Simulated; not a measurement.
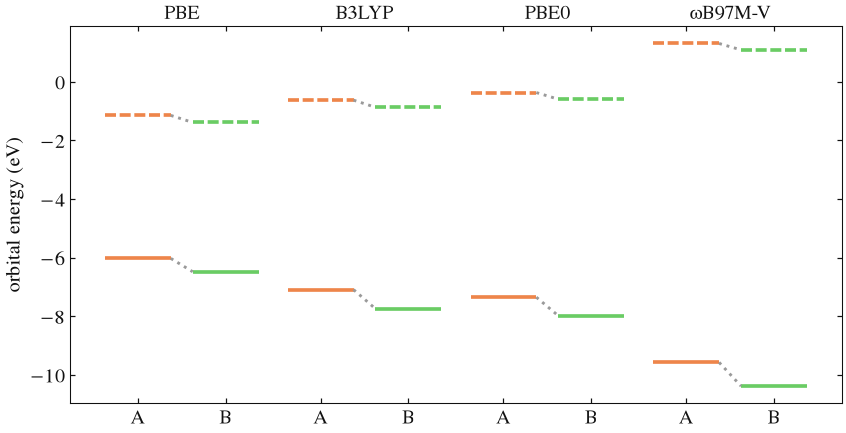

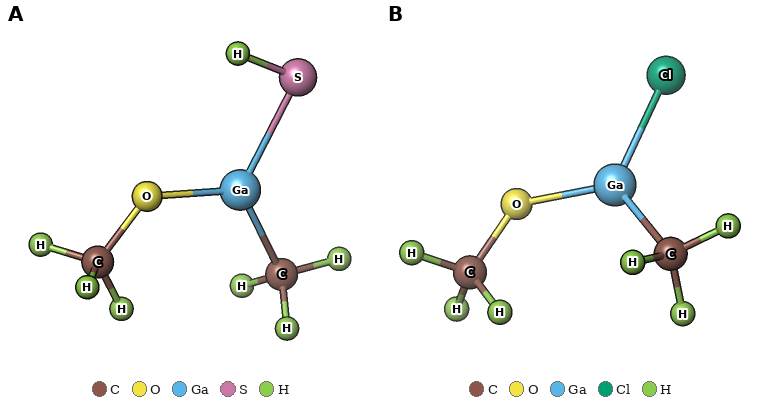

One change: A, C₂H₇GaOS (SMILES C[O][Ga]([CH3])[SH]), becomes B, C₂H₆ClGaO (SMILES C[O][Ga]([CH3])[Cl]). SH on Ga is replaced by Cl. HOMO (solid) and LUMO (dashed) computed in def2-TZVPP at PBE0-D4/def2-TZVP geometries, both minima by their frequencies, gas phase. Empty levels above zero depend strongly on the basis.

> What does the change do to HOMO and LUMO?

PBE: the HOMO falls by 0.46 eV, the LUMO falls by 0.24 eV, and the separation goes from 4.88 to 5.09 eV. B3LYP: the HOMO falls by 0.65 eV, the LUMO falls by 0.24 eV, and the separation goes from 6.47 to 6.87 eV. PBE0: the HOMO falls by 0.63 eV, the LUMO falls by 0.23 eV, and the separation goes from 6.98 to 7.39 eV. ωB97M-V: the HOMO falls by 0.81 eV, the LUMO falls by 0.22 eV, and the separation goes from 10.88 to 11.47 eV.

> Do the functionals agree on the effect?

They agree on the direction for both levels; the HOMO shift lies between −0.81 and −0.46 eV and the LUMO shift between −0.24 and −0.22 eV, while the separations themselves differ by up to 6.4 eV between functionals.

Note: one conformer of each flexible molecule.
